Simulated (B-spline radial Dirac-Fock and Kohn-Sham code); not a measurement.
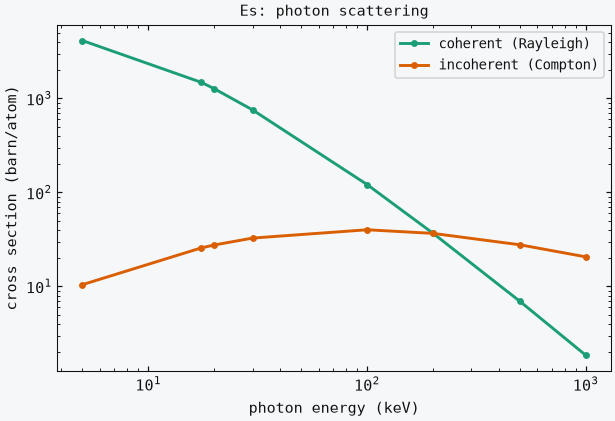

Fig. 1. Coherent and incoherent photon scattering cross sections against photon energy, computed at the marked points and joined by straight lines. System: the einsteinium atom in the configuration [Rn] 5f9 6d2 7s2, which is not the ground configuration. Method: Thomson × f² and Klein–Nishina × S on Dirac–Fock densities, without anomalous dispersion (computed with a radial B-spline solver).

Summarise the result.

Coherent scattering falls from 4130 b at 5.00 keV to 1.85 b at 1.00 MeV. Incoherent scattering is largest at 100 keV among the points computed (40.1 b), and it overtakes the coherent part between 200 keV and 500 keV.
